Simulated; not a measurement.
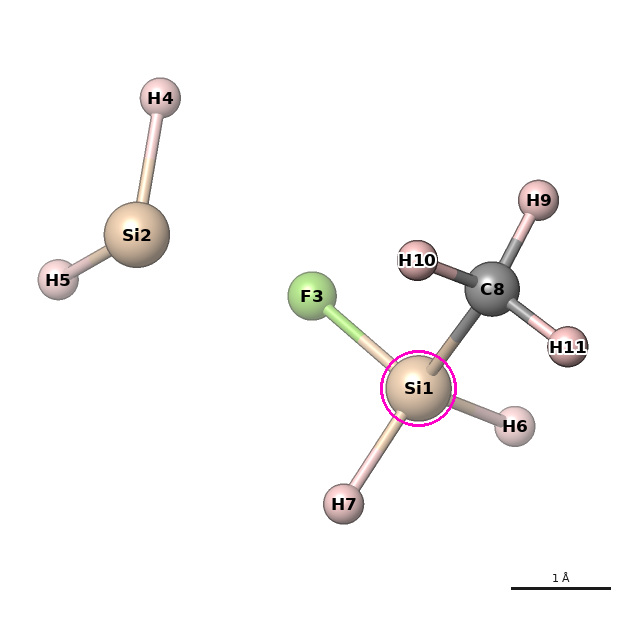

Orthographic view. Atoms fade into the background with distance from the viewer. The geometry was computed by an optimisation with PBE0-D4/def2-TZVP.

Name the neighbours of the circled atom.

Answer. The circled atom is Si1; it is bonded to F3, H6, H7, C8.

Of Si2 and H5, which is nearer the viewer?

Answer. Si2; the bond to H5 points away from the viewer, so it looks shorter than its 1.52 Å.

Which two atoms are farthest apart in space?

Answer. H5 and H11, 5.94 Å.

The PBE0-D4/def2-TZVP run behind this (11 atoms in its input) needed 43 s of wall time on 4 threads of Arm Neoverse V2. The host was shared with other jobs. The program was a development build.
